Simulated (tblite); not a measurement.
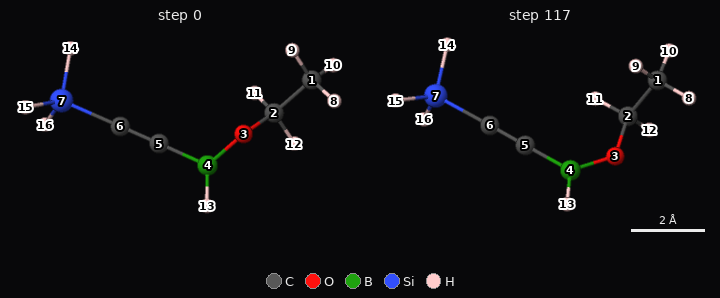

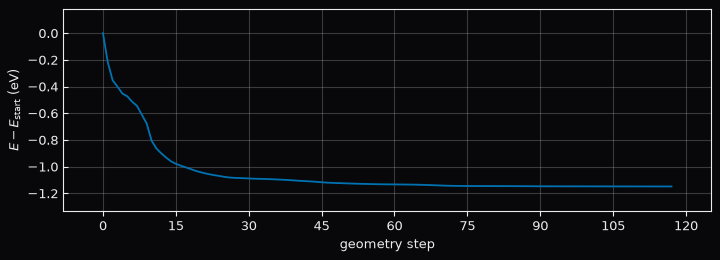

First and last geometry of a relaxation of C$_{4}$H$_{9}$BOSi, with the history of the run. Style: ball-and-stick. Shown at a tilt.

All numbers below come from GFN2-xTB geometry optimisation, gas phase in tblite. 

> What do the curves and the structures tell?

It converged. The largest move after the best rigid fit is that of O3, 0.82 Å. By element the largest moves are O 0.82 Å, H 0.80 Å, B 0.45 Å, Si 0.42 Å, C 0.40 Å. Near-neighbour distances that change, for instance: O3–B4 1.447 → 1.328 Å, C1–H10 1.131 → 1.087 Å, C2–H12 1.137 → 1.097 Å, C1–H9 1.124 → 1.087 Å. Among the angles between lasting bonds that change: C2–O3–B4 114.0° → 125.4°, O3–B4–C5 118.7° → 123.8°, C1–C2–O3 115.0° → 109.9°. Among other motions, groups turn about C2–O3 by about 60°. The energy falls by 1.148 eV in 117 geometry steps.

Time and hardware: the GFN2-xTB geometry optimisation behind this (16 atoms in its input) took 1.2 s of wall time on one thread of Arm Neoverse N1, with a peak memory of 0.18 GiB. The host was shared, so the time is rough.
